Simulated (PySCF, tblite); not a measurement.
# C6H4F2: circular dichroism and optical rotation, excited states

Aim: compute the circular dichroism and optical rotation, excited states of C6H4F2 (`C#C/C=C(\F)C(=C)F`).

Computed with tblite 0.8.0 and PySCF 2.14.0 and routines of our own; the level stands in each step. Atoms count from 0.

## Step 1: The system as given

12 atoms, charge 0, multiplicity 1; geometry from: force field or distance geometry start.

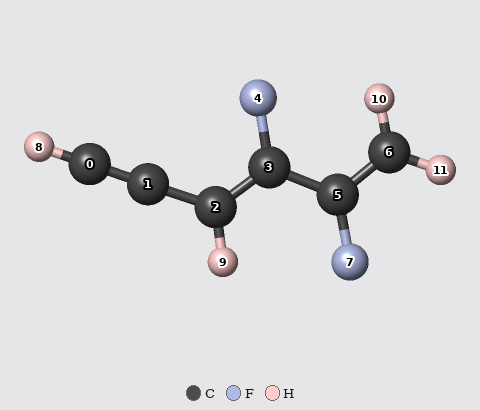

The starting geometry (carbon dark grey, fluorine light blue, hydrogen pink).

## Step 2: Relaxing the molecule with GFN2-xTB

Job settings and geometry (Å):

```
{"job": {"kind": "relax", "xc": "GFN2-xTB", "basis": "xTB"}, "charge": 0, "multiplicity": 1}
C      3.401200    -0.125500     0.277500
C      2.250800     0.186400     0.006500
C      0.915000     0.531200    -0.315300
C     -0.152400    -0.133700     0.088100
F      0.057200    -1.243500     0.900100
C     -1.501800     0.279500    -0.289200
C     -2.528100    -0.424400     0.149200
F     -1.734700     1.364200    -1.065200
H      4.396900    -0.400200     0.496200
H      0.781200     1.413000    -0.947200
H     -2.340100    -1.288200     0.774100
H     -3.544100    -0.159600    -0.100900
```

Started as:

```bash
$ OMP_NUM_THREADS=1 python excited_run.py task.json out
```

This one command runs all jobs of the session in turn.

Log:

```text
step      E/eV     max force
  0    -658.97261    1.942
  1    -659.00306    4.615
  2    -659.11855    1.634
  3    -659.16615    0.823
  4    -659.19713    0.414
  5    -659.21553    0.319
  6    -659.22217    0.251
  7    -659.22919    0.172
  8    -659.23081    0.138
  9    -659.23254    0.110
 10    -659.23396    0.139
 11    -659.23508    0.102
 12    -659.23581    0.083
 13    -659.23653    0.082
 14    -659.23742    0.079
 15    -659.23812    0.060
 16    -659.23844    0.036
 17    -659.23857    0.029
 18    -659.23867    0.028
 19    -659.23880    0.036
 20    -659.23894    0.038
 21    -659.23904    0.033
 22    -659.23910    0.017
 23    -659.23913    0.019
 24    -659.23917    0.025
 25    -659.23923    0.026
 26    -659.23928    0.020
 27    -659.23932    0.015
 28    -659.23934    0.013
 29    -659.23936    0.012
 30    -659.23938    0.012
 31    -659.23940    0.012
 32    -659.23941    0.015
 33    -659.23943    0.015
 34    -659.23946    0.018
 35    -659.23949    0.018
 36    -659.23953    0.020
 37    -659.23957    0.021
 38    -659.23962    0.019
 39    -659.23966    0.019
 40    -659.23969    0.013
 41    -659.23970    0.008
```

Hardware: 1 thread of Arm Neoverse N1, shared host.

Along the way: (not every step is listed)

```
step  energy from step 0 (eV)  largest force (eV/Å)
   0                   0.0000                1.9421
   1                  -0.0304                4.6145
   2                  -0.1459                1.6342
   3                  -0.1935                0.8228
   4                  -0.2245                0.4140
   5                  -0.2429                0.3188
   6                  -0.2496                0.2507
   7                  -0.2566                0.1722
   8                  -0.2582                0.1379
  10                  -0.2613                0.1391
  12                  -0.2632                0.0826
  14                  -0.2648                0.0792
  16                  -0.2658                0.0355
  18                  -0.2661                0.0284
  20                  -0.2663                0.0384
  22                  -0.2665                0.0171
  24                  -0.2666                0.0246
  26                  -0.2667                0.0203
  28                  -0.2667                0.0127
  30                  -0.2668                0.0124
  32                  -0.2668                0.0151
  34                  -0.2668                0.0178
  36                  -0.2669                0.0201
  37                  -0.2670                0.0211
  38                  -0.2670                0.0193
  39                  -0.2670                0.0192
  40                  -0.2671                0.0135
  41                  -0.2671                0.0077
```

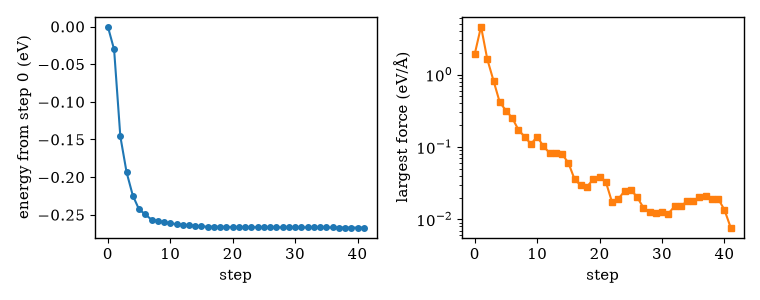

Energy and force, step by step.

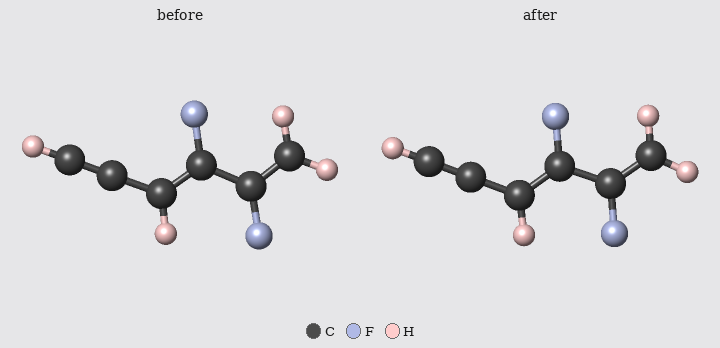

The geometry before (left) and after (right).

Distances of close pairs at the start and the end, largest changes first:

```
  bond  before (Å)  after (Å)  change (Å)
 C3–F4       1.391      1.350      -0.041
 C2–C3       1.321      1.342      +0.022
 C0–C1       1.222      1.202      -0.020
 C1–C2       1.417      1.402      -0.015
 C2–H9       1.093      1.080      -0.013
 C3–C5       1.461      1.451      -0.009
C6–H10       1.083      1.074      -0.009
 C5–C6       1.319      1.328      +0.009
```

The final coordinates are the input of the step that follows.

## Step 3: Harmonic vibrations with GFN2-xTB

Job settings and geometry (Å):

```
{"job": {"kind": "ir", "xc": "GFN2-xTB", "basis": "xTB"}, "charge": 0, "multiplicity": 1}
C      3.406738    -0.102517     0.259649
C      2.277263     0.201520    -0.016902
C      0.959614     0.555075    -0.339643
C     -0.119732    -0.123896     0.079673
F      0.012641    -1.217049     0.859869
C     -1.497487     0.208748    -0.232641
C     -2.579585    -0.448416     0.168445
F     -1.621060     1.307055    -1.012576
H      4.393066    -0.365292     0.500245
H      0.818521     1.426656    -0.962306
H     -2.486385    -1.321114     0.786686
H     -3.562394    -0.121456    -0.116525
```

Log:

```text
mode    cm-1     km/mol
  1      75.1      5.96
  2     102.5      0.30
  3     113.9      1.14
  4     209.6      3.36
  5     316.4      0.65
  6     320.2      4.73
  7     371.6      4.67
  8     457.6      7.05
  9     468.0      0.46
 10     554.8      6.61
 11     611.1      1.50
 12     642.4     16.76
 13     654.4     21.97
 14     704.4      2.93
 15     806.9      4.73
 16     834.8     11.02
 17     867.8     42.82
 18     925.8     35.91
 19    1055.8     26.30
 20    1081.2    114.44
 21    1240.7     66.31
 22    1294.3     17.69
 23    1364.9      1.26
 24    1627.7     20.44
 25    1665.0     67.68
 26    2244.6      9.69
 27    3081.2      2.31
 28    3137.3      2.54
 29    3180.2      6.05
 30    3400.6     11.37
```

Which atoms move in the most intense modes:

```
cm⁻¹  km/mol                                 atoms
 654    22.0                      H8 73 %, C0 11 %
 868    42.8           H11 42 %, H10 35 %, C6 22 %
 926    35.9  H10 29 %, F7 24 %, C6 21 %, H11 17 %
1056    26.3             C2 31 %, C3 16 %, C0 16 %
1081   114.4             H9 32 %, C3 23 %, F4 12 %
1241    66.3             H9 44 %, C5 21 %, C2 14 %
1628    20.4                      C3 50 %, C2 44 %
1665    67.7                      C5 52 %, C6 39 %
```

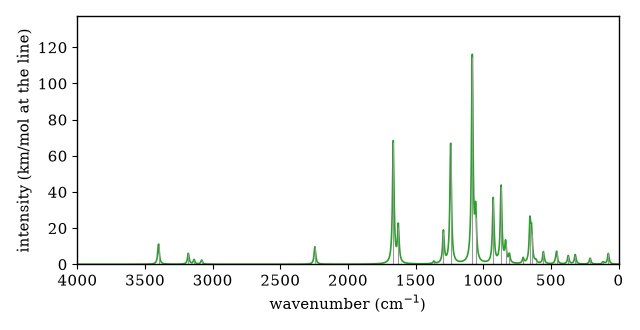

The infrared spectrum from these modes, unscaled. Lines are broadened to a width of 14 cm⁻¹ (Lorentzian).

## Step 4: Geometry optimisation at PBE0-D3(BJ)/def2-SVP

The job, as its differences from that of step 3:

```diff
@@ -1,2 +1,2 @@
-{"job": {"kind": "ir", "xc": "GFN2-xTB", "basis": "xTB"}, "charge": 0, "multiplicity": 1}
+{"job": {"xc": "PBE0", "basis": "def2-SVP", "d3": "d3bj", "grid": 1, "kind": "geom"}, "charge": 0, "multiplicity": 1}
 C      3.406738    -0.102517     0.259649
```

Log:

```text
step   0  E = -429.82891027  max force = 0.020229
step   1  E = -429.83011274  max force = 0.008987
step   2  E = -429.83095022  max force = 0.002435
step   3  E = -429.83117584  max force = 0.002591
step   4  E = -429.83121026  max force = 0.001573
step   5  E = -429.83127948  max force = 0.000773
step   6  E = -429.83128563  max force = 0.000792
step   7  E = -429.83129778  max force = 0.000216
optimisation converged
```

Wall time 64 s (1 thread of Arm Neoverse N1, shared host); peak memory 0.55 GiB.

The steps of the relaxation:

```
step  energy from step 0 (eV)  largest force component (eV/Å)
   0                   0.0000                          1.0402
   1                  -0.0327                          0.4621
   2                  -0.0555                          0.1252
   3                  -0.0616                          0.1332
   4                  -0.0626                          0.0809
   5                  -0.0645                          0.0397
   6                  -0.0646                          0.0407
   7                  -0.0650                          0.0111
```

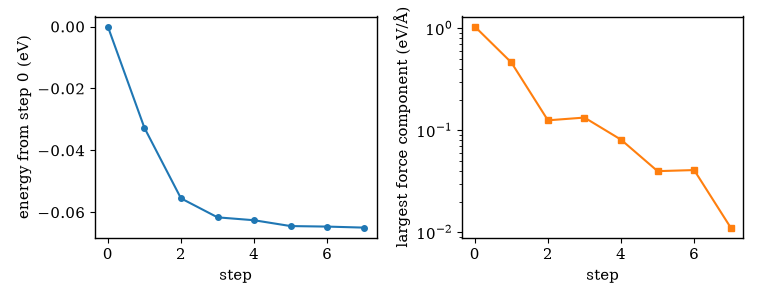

Energy and largest force along the relaxation.

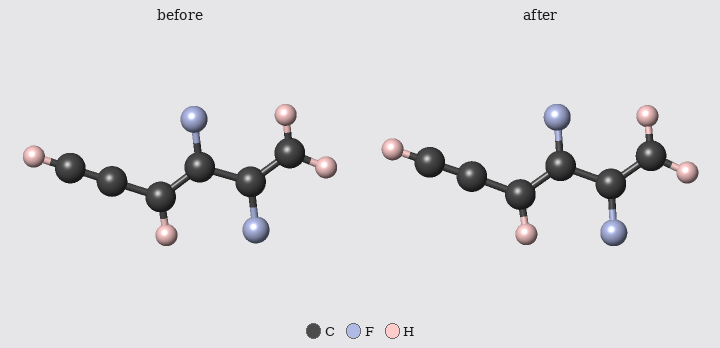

The geometry before (left) and after (right).

Distances of close pairs at the start and the end, largest changes first:

```
  bond  before (Å)  after (Å)  change (Å)
 C0–H8       1.049      1.074      +0.026
 C3–F4       1.350      1.326      -0.024
 C5–F7       1.353      1.333      -0.019
C6–H11       1.074      1.090      +0.016
C6–H10       1.074      1.089      +0.015
 C2–H9       1.080      1.093      +0.012
 C0–C1       1.202      1.214      +0.012
 C1–C2       1.402      1.413      +0.011
```

The next job starts from the end point, and lists it.

```
                         at the end point                value
  point group (found at 0.08 Å tolerance)                   Cs
rotational constants (GHz, main isotopes)  4.848, 1.213, 0.970
                        dipole moment (D)                 0.45
```

## Step 5: Circular dichroism and optical rotation: TDDFT BHandHLYP/def2-SVPD

Job settings and geometry (Å):

```
{"job": {"kind": "ecd", "xc": "BHandHLYP", "basis": "def2-SVPD", "nstates": 12}, "charge": 0, "multiplicity": 1}
C      3.427776    -0.229287     0.302352
C      2.288957     0.119314     0.065999
C      0.977238     0.562573    -0.215706
C     -0.134611    -0.150715     0.047573
F     -0.067971    -1.354514     0.598650
C     -1.493472     0.299344    -0.224707
C     -2.602872    -0.392824     0.039478
F     -1.545786     1.511159    -0.778488
H      4.432204    -0.547100     0.512700
H      0.836062     1.544943    -0.672846
H     -2.525800    -1.379121     0.493982
H     -3.582328     0.024371    -0.195577
```

Method: TDDFT BHandHLYP/def2-SVPD circular dichroism and optical rotation, one conformer, gas phase.

Log:

```text
coarse grid: 11168 points
cycle   1  E = -429.9478263791  dE =  1.396e+00  |g| = 6.632e-01  |ddm| = 9.738e+00
cycle   2  E = -429.9283795709  dE =  1.945e-02  |g| = 7.631e-01  |ddm| = 2.308e+00
cycle   3  E = -430.0419287010  dE = -1.135e-01  |g| = 7.116e-02  |ddm| = 1.348e+00
cycle   4  E = -430.0428034742  dE = -8.748e-04  |g| = 4.918e-02  |ddm| = 2.386e-01
cycle   5  E = -430.0433807799  dE = -5.773e-04  |g| = 1.282e-02  |ddm| = 1.072e-01
cycle   6  E = -430.0434184100  dE = -3.763e-05  |g| = 4.127e-03  |ddm| = 4.044e-02
cycle   7  E = -430.0434225982  dE = -4.188e-06  |g| = 8.898e-04  |ddm| = 8.209e-03
final grid: 111944 points
cycle   8  E = -430.0908737700  dE = -1.721e-05  |g| = 1.822e-03  |ddm| = 1.182e-01
cycle   9  E = -430.0908739344  dE = -1.644e-07  |g| = 1.796e-03  |ddm| = 9.683e-03
cycle  10  E = -430.0908745917  dE = -6.573e-07  |g| = 2.756e-04  |ddm| = 3.182e-03
cycle  11  E = -430.0908746068  dE = -1.508e-08  |g| = 1.083e-04  |ddm| = 6.844e-04
cycle  12  E = -430.0908746092  dE = -2.489e-09  |g| = 5.300e-05  |ddm| = 3.013e-04
cycle  13  E = -430.0908746099  dE = -6.584e-10  |g| = 9.123e-06  |ddm| = 8.473e-05
converged SCF energy = -430.0908746099

Singlet excitations and rotatory strengths (1e-40 esu^2 cm^2)
state   eV       nm     f(len)   f(vel)    R(len)    R(vel)   main configurations
  1   4.9519   250.4  0.76819  0.74876    -1.608    -1.603   H->L 0.93
  2   5.1737   239.6  0.00008  0.00012     1.450     1.435   H-1->L 0.88, H-1->L+5 0.09
  3   5.9976   206.7  0.00004  0.00006     0.402     0.395   H->L+3 0.38, H->L+1 0.23, H->L+4 0.20
  4   6.4528   192.1  0.19897  0.19439     0.510     0.513   H-2->L 0.77
  5   6.7452   183.8  0.00696  0.01145    -0.096    -0.053   H->L+1 0.71, H->L+3 0.12, H->L+4 0.08
  6   7.1459   173.5  0.08213  0.08069    -0.558    -0.564   H->L+5 0.36, H-3->L 0.21, H-2->L 0.14
  7   7.4093   167.3  0.00011  0.00001    -0.028    -0.127   H->L+2 0.83
  8   7.6567   161.9  0.00399  0.00826    -0.013     0.010   H->L+4 0.52, H->L+3 0.24
  9   7.9111   156.7  0.03123  0.04185    -0.209    -0.269   H->L+6 0.58, H->L+3 0.12
 10   7.9230   156.5  0.00051  0.00062     0.304     0.306   H-3->L 0.62, H->L+5 0.34
 11   8.1921   151.3  0.00046  0.00092     1.962     2.654   H->L+7 0.46, H->L+6 0.18, H->L+10 0.09
 12   8.2024   151.2  0.05692  0.06792    -2.781    -3.574   H-1->L+1 0.57, H-1->L+2 0.30

Specific rotation (deg / (dm g/mL))
    nm     length   length(OI)   velocity    alpha(len)  alpha(vel)
  633.0       1.21       1.07       1.07       89.760     89.764
  589.3       1.32       1.15       1.15       90.815     90.805
  546.0       1.40       1.19       1.20       92.194     92.165
  436.0       0.85       0.44       0.47       98.752     98.626
  405.0      -0.10      -0.64      -0.58      102.306    102.123
  365.0      -3.58      -4.39      -4.26      109.675    109.363
  355.0      -5.35      -6.26      -6.11      112.371    112.010
```

Wall time 88 s (1 thread of Arm Neoverse N1, shared host); peak memory 0.86 GiB.

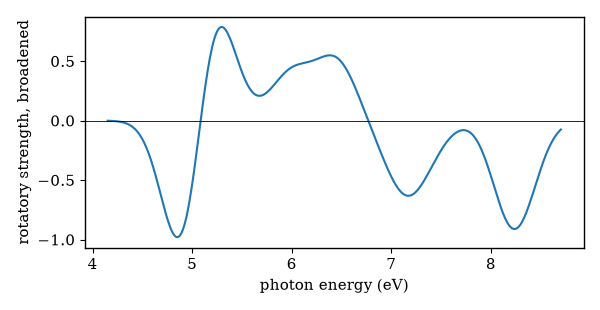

Circular dichroism: velocity-form rotatory strengths under Gaussians of 0.3 eV half-width at 1/e.

## Step 6: Excited states: TDA BHandHLYP/def2-SVP

The job, as its differences from that of step 5:

```diff
@@ -1,2 +1,2 @@
-{"job": {"kind": "ecd", "xc": "BHandHLYP", "basis": "def2-SVPD", "nstates": 12}, "charge": 0, "multiplicity": 1}
+{"job": {"kind": "states", "xc": "BHandHLYP", "basis": "def2-SVP", "tda": true, "soc": true, "nstates": 6, "ntriplets": 5, "nquad": 4}, "charge": 0, "multiplicity": 1}
 C      3.427776    -0.229287     0.302352
```

With the program's defaults for keys left out, this is: TDA BHandHLYP/def2-SVP excited states, vertical, gas phase, spin-orbit mean-field couplings.

Log:

```text
coarse grid: 11168 points
cycle   1  E = -429.9148081583  dE =  1.399e+00  |g| = 7.080e-01  |ddm| = 3.957e+00
cycle   2  E = -429.8934501337  dE =  2.136e-02  |g| = 8.069e-01  |ddm| = 1.310e+00
cycle   3  E = -430.0190319429  dE = -1.256e-01  |g| = 7.140e-02  |ddm| = 7.283e-01
cycle   4  E = -430.0198335863  dE = -8.016e-04  |g| = 5.302e-02  |ddm| = 1.196e-01
cycle   5  E = -430.0205141607  dE = -6.806e-04  |g| = 1.230e-02  |ddm| = 4.958e-02
cycle   6  E = -430.0205485472  dE = -3.439e-05  |g| = 4.390e-03  |ddm| = 1.625e-02
cycle   7  E = -430.0205532931  dE = -4.746e-06  |g| = 8.597e-04  |ddm| = 4.948e-03
final grid: 111944 points
cycle   8  E = -430.0680460622  dE = -1.446e-05  |g| = 1.829e-03  |ddm| = 2.209e-02
cycle   9  E = -430.0680462116  dE = -1.494e-07  |g| = 1.799e-03  |ddm| = 3.850e-03
cycle  10  E = -430.0680468476  dE = -6.360e-07  |g| = 2.423e-04  |ddm| = 1.625e-03
cycle  11  E = -430.0680468591  dE = -1.148e-08  |g| = 9.699e-05  |ddm| = 3.076e-04
cycle  12  E = -430.0680468611  dE = -2.001e-09  |g| = 4.724e-05  |ddm| = 1.358e-04
cycle  13  E = -430.0680468616  dE = -5.258e-10  |g| = 9.364e-06  |ddm| = 4.591e-05
converged SCF energy = -430.0680468616

Singlet excitations
state   eV       nm        f     d(h-e)  d(exc)  Lambda  PR(NTO)  |dmu|/D   mu/D   main configurations
  1   5.2650   235.5   0.00025   1.648   3.184   0.339   1.021    5.459    5.041   H-1->L 0.89
  2   5.3738   230.7   0.95606   0.776   3.276   0.843   1.268    1.890    1.499   H->L 0.83, H-1->L+1 0.08
  3   6.1718   200.9   0.00003   0.676   2.713   0.426   1.033    2.532    2.975   H->L+1 0.80, H-2->L+1 0.12
  4   6.7703   183.1   0.42396   1.133   3.253   0.787   1.345    2.724    3.119   H-2->L 0.75, H-1->L+1 0.10
  5   7.3814   168.0   0.22521   0.842   3.114   0.791   2.616                     H->L+2 0.38, H-3->L 0.22, H-1->L+1 0.21
  6   8.2366   150.5   0.00525   0.523   3.132   0.408   1.488                     H->L+3 0.25, H->L+6 0.19, H->L+5 0.11

Triplet excitations (Tamm-Dancoff)
state   eV     d(h-e)  d(exc)  Lambda  PR(NTO)   main configurations
  1   2.6490   0.181   2.940   0.855   1.139   H->L 0.91
  2   4.3122   0.134   2.411   0.783   1.623   H-2->L 0.68, H->L+2 0.21
  3   4.9045   1.278   2.978   0.348   1.177   H-1->L 0.78, H-1->L+2 0.10
  4   5.3852   0.115   1.999   0.786   1.909   H-1->L+1 0.62, H-3->L 0.20
  5   5.8052   0.452   2.310   0.793   2.415   H-3->L 0.47, H-1->L+1 0.27, H->L+7 0.10
S1 - T1 = 2.6160 eV

Spin-orbit couplings |<S|Hso|T>| (cm-1)
             T1       T2       T3       T4       T5
S0        0.037    0.175    5.018    0.083    0.243
S1        4.790    4.345    0.161    2.369   11.386
S2        0.084    0.034   13.065    0.085    0.085
S3        5.560    3.638    0.013    5.357   12.038
S4        0.010    0.020    9.334    0.070    0.081
S5        0.048    0.039    9.094    0.096    0.172
S6        6.295    2.251    0.639    0.193    4.898
T1 sublevels (cm-1): 0.000 0.002 0.002   radiative rates (1/s): 0.00684 7.44e-05 0.000249
```

Run time: 25 s. Hardware: 1 thread of Arm Neoverse N1, shared host; peak memory 0.63 GiB.

From this job:

```
  quantity    value
S1 less T1  2.62 eV
```

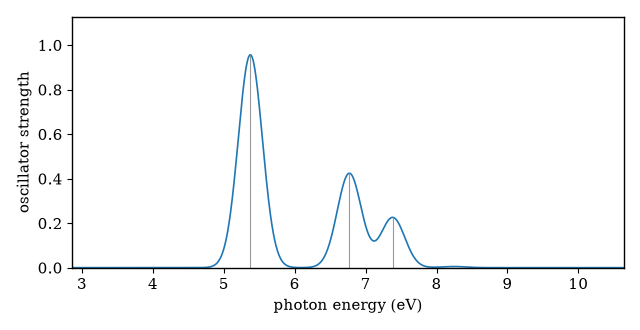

Absorption lines of the singlets. Lines are broadened to a width of 0.40 eV (Gaussian).

## Step 7: Outcome

```
                                                                                       quantity                                                        value
                                                      strongest single infrared mode (GFN2-xTB)                                        1081 cm⁻¹, 114 km/mol
                                                                   zero-point energy (GFN2-xTB)                                                47.8 kcal/mol
                                                                                    point group                                                           Cs
                                                           rotational constants (main isotopes)                                         4.85, 1.21, 0.97 GHz
state of largest rotatory strength (velocity form) among 12 (step 5, TDDFT BHandHLYP/def2-SVPD)  8.20 eV, R = -3.6 (velocity), -2.8 (length) ·10⁻⁴⁰ esu² cm²
                              specific rotation at 633.0 nm (step 5, TDDFT BHandHLYP/def2-SVPD)                                 1.1 (velocity), 1.2 (length)
                                                    S1 less T1 (step 6, TDA BHandHLYP/def2-SVP)                                                      2.62 eV
```

In words: No mode is imaginary among the 30: a minimum at this level. The strongest single mode, at 1081 cm⁻¹, is spread over many atoms; the largest shares are those of H9, C3. GFN2-xTB is a fitted tight-binding method: band positions and strengths are rough. Its intensities can rank the bands wrongly. The optimisation took 7 steps and gained 0.065 eV; among the close pairs (by a distance rule), C0–H8 changed most, from 1.049 to 1.074 Å (PBE0/def2-SVP). The geometry is achiral, so these rotations and rotatory strengths are numerical residue. The length form depends on the origin in a finite basis. In step 6, the number of triplets below S1 is 3, and the largest singlet-triplet spin-orbit coupling is S2–T3, 13.06 cm⁻¹.
